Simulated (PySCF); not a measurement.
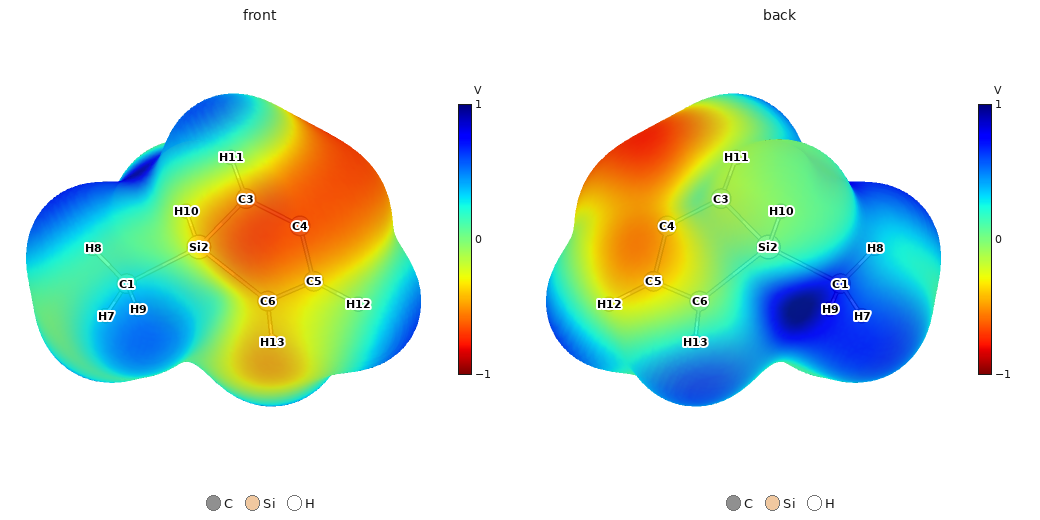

Figure 1: C5H7Si (doublet). The electrostatic potential painted on the density surface at 0.001 e/bohr³, seen from the front and from behind; the colour scale runs from red (negative) to blue (positive).

Geometry: GFN2-xTB.

Level of theory: UKS B3LYP, pcH-1 on C H Si, non-relativistic, mean-field spin-orbit, GIAO (PySCF).

```csv
atom,x (Å),y (Å),z (Å)
C,1.8952,-0.7112,0.1048
Si,0.2132,-0.0997,0.7368
C,-0.2443,1.6675,0.0848
C,-1.3208,1.5205,-0.6423
C,-1.9130,0.2211,-0.8303
C,-1.2808,-0.7825,-0.2001
H,2.0459,-1.7534,0.3680
H,2.7045,-0.1378,0.5451
H,1.9697,-0.6235,-0.9749
H,0.0774,-0.1792,2.1956
H,0.2759,2.5820,0.2942
H,-2.7974,0.0988,-1.4391
H,-1.6299,-1.8022,-0.2603
```

Where is the surface potential most negative and most positive?

Answer. The most negative region (about −0.7 V) lies over C3 and C4, the most positive (about +0.9 V) over Si2.

Cost: the PySCF run behind this (13 atoms in its input) took 31 s on one thread of Intel Xeon 6975P-C, with a peak memory of 0.89 GiB. The host was shared, so the time is rough.
